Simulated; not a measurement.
# Elastic response of fluorite-type ZrO2, displaced supercell (96 atoms): runs compared

Aim: relax fluorite-type ZrO2, displaced supercell (96 atoms), then change its volume and shape to read moduli from the stress.

Computed with an electronic-structure code: Kohn-Sham DFT, PBE, PAW (set soft_1), plane waves.

### Step 1. The cell as built

The cell holds 96 atoms: 32 Zr and 64 O. Its edges and angles: a = 10.140 Å, b = 10.140 Å, c = 10.140 Å, α = 90.0°, β = 90.0°, γ = 90.0°. It derives from ZrO2 (fluorite-type), repeated 2×2×2. Fluorite-type ZrO2 (a = 5.07 Å), 2 x 2 x 2 conventional cells; every coordinate displaced by a Gaussian of 0.09 Å.

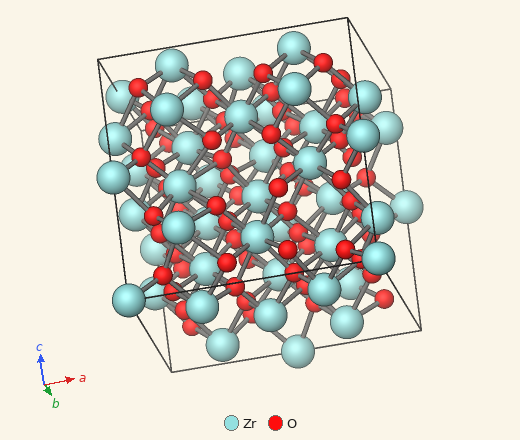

The cell as built. Some periodic images of atoms are drawn too.

Limits known from the start: Sampling is at Γ alone.

### Step 2. The reference run

The reference is a single point at the end of the relaxation.

Every strained cell starts from the geometry of this run, and its atoms are relaxed with the cell held.

Its input, with most atom lines left out:

```yaml
crystal:
  lattice:
    - [10.3204, 0.43138, 0.0]
    - [0.43138, 10.32037, 0.0]
    - [0.0, 0.0, 10.46385]
  atoms:
    - { symbol: Zr, position: [0.99948, 0.00019, 0.00677] }
    - { symbol: O, position: [0.12165, 0.12236, 0.09847] }
    - { symbol: O, position: [0.41047, 0.41118, 0.34075] }
    - { symbol: Zr, position: [0.99862, 0.24933, 0.24585] }
    - { symbol: O, position: [0.16047, 0.41118, 0.41188] }
    - { symbol: O, position: [0.37644, 0.12715, 0.15415] }
    - { symbol: Zr, position: [0.24862, 0.99933, 0.24585] }
    [... atom lines 8 to 96 left out ...]
kpoints:
  mp_grid: { grid: [1, 1, 1] }
hamiltonian:
  xc: pbe
  pseudopotentials: { kind: paw, paw: { folder: soft_1 } }
scf:
  occupations: { method: fixed }
output:
  forces: true
  stress: true
  populations: true
  dos:
    method: { smearing: { sigma: 0.1 } }
    de: 0.1
    projected: { site_lists: { O: [O], Zr: [Zr] } }
  eigenvalues: true
  write_density: true
  write_potential: true
  volumetric_format: npy
```

| Quantity | Value |
| --- | --- |
| free energy per atom | -1774.6524 eV/atom |
| r.m.s. force component | 0.00055 eV/Å |
| pressure | 0.002428 GPa |

Filled and empty levels are parted by 4.00 eV at Γ alone; the mesh holds the band edges only if they fold onto it, so the gap at this level can be narrower or closed, while semilocal functionals tend to narrow gaps against experiment.

### Step 3. The runs

Each row is one run, on 4 threads of Arm Neoverse V1, shared host. The free energy is the program's total, comparable only between runs with the same functional, potentials and atoms.

| run | atoms | outcome | ionic steps, all passes | free energy (eV) | time | host memory (GiB) |
| --- | --- | --- | --- | --- | --- | --- |
| Single point at the start | 96 | converged | - | -170341.662 | 19 s | 1.5 |
| Cell and atoms relaxed | 96 | converged | 18 | -170366.630 | 4.5 min | 1.6 |
| Single point at the relaxed geometry | 96 | converged | - | -170366.630 | 29 s | 1.7 |
| Volume -3 % | 96 | converged | 2 | -170365.901 | 40 s | 1.6 |
| Volume +3 % | 96 | converged | 2 | -170365.982 | 41 s | 1.7 |
| Volume -6 % | 96 | converged | 3 | -170363.605 | 54 s | 1.6 |
| Volume +6 % | 96 | converged | 3 | -170364.279 | 58 s | 1.7 |
| Volume -10 % | 96 | converged | 3 | -170357.535 | 53 s | 1.6 |
| Stretched by 1 % along x | 96 | converged | 2 | -170366.488 | 31 s | 1.7 |
| Compressed by 1 % along x | 96 | converged | 2 | -170366.474 | 30 s | 1.7 |
| Sheared by 2 % in xy | 96 | converged | 3 | -170366.572 | 57 s | 1.7 |

In some runs the program notes that the atoms just miss a symmetry operation, the SCF threshold is loose for the stress and positions were snapped to a detected symmetry.

### Step 4. Pressure against volume

Atoms are relaxed at each volume, in the scaled cell.

```
volume change (%)  volume (Å³/atom)  energy change (meV/atom)  pressure (GPa)  largest move on relaxing (Å)  bonds  gap (eV)
              -10            10.430                     94.73           28.90                          0.04    224                4.27
               -6            10.894                     31.50           15.39                          0.03    224                4.14
               -3            11.242                      7.59            7.22                          0.01    224                4.09
               +0            11.589                      0.00            0.00                             -    224                4.00
               +3            11.937                      6.75           -6.15                          0.01    224                3.91
               +6            12.285                     24.49          -10.63                          0.06    224                3.91
```

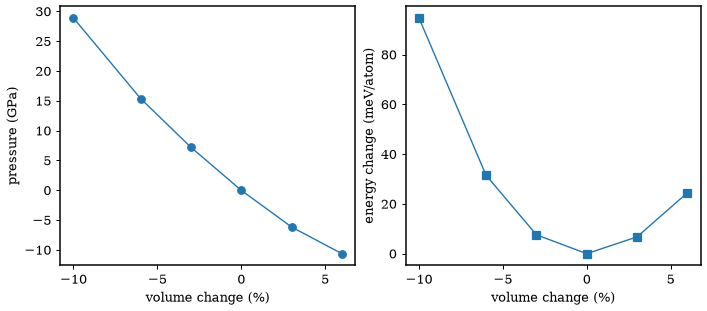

Pressure and energy against volume.

### Step 5. Uniaxial strain and shear

Stress (GPa, compression positive) less that of the relaxed cell, atoms relaxed:

```csv
strain,xx,yy,zz,xy,energy change (meV/atom)
stretched by 1 % along x,-4.220,-1.304,-1.323,0.112,1.48
compressed by 1 % along x,4.397,1.407,1.433,-0.120,1.62
sheared by 2 % in xy,0.244,0.244,-0.654,-0.920,0.60
```

### Step 6. Outcome

The bulk modulus, from the slope of pressure against ln V over the three points nearest the relaxed volume, is 223 GPa; a quadratic over all points gives a pressure derivative of about 5.1. The gap goes from 4.27 eV at the smallest volume to 3.91 eV at the largest, -2.4 eV per unit of ln V by a straight line, not monotonically (lowest 3.91, highest 4.27 eV), on the run's k-points. In the Cartesian axes of the cell, finite differences give C11 = 431, C12 = 136, C13 = 138 and C66 = 46.0 GPa (the shear of 2 % is the engineering strain, εxy = 0.01). The mean of C11, C12 and C13, which equals the bulk modulus in a cubic or isotropic solid, is 235 GPa: it agrees with the bulk modulus within 10 %.

**Limits.** Strains are finite and relaxations stop at the force tolerance of the input, which can leave moduli too stiff; they are those of a static cell at zero temperature. Volumes are changed with the cell's shape held, so in an anisotropic solid the modulus lies over the one under free hydrostatic load. The program notes that the SCF threshold of the relaxations is loose for the stress. The title names the fluorite type, whose metal atoms have 8 neighbours, but here they have 7.0 on average by the page's cutoffs, so the cell has left that structure.

The DFT runs together took 11 min of wall time.

[Logs are printed without paths, hosts, clocks, repeated set-up lines and the standing remarks that a program may print on its own settings, such as how far it seeks lower states.]

[Hosts, paths, dates, database ids (printed as entryN), source tags and the programs' standing remarks are cut or masked in the printed files.]
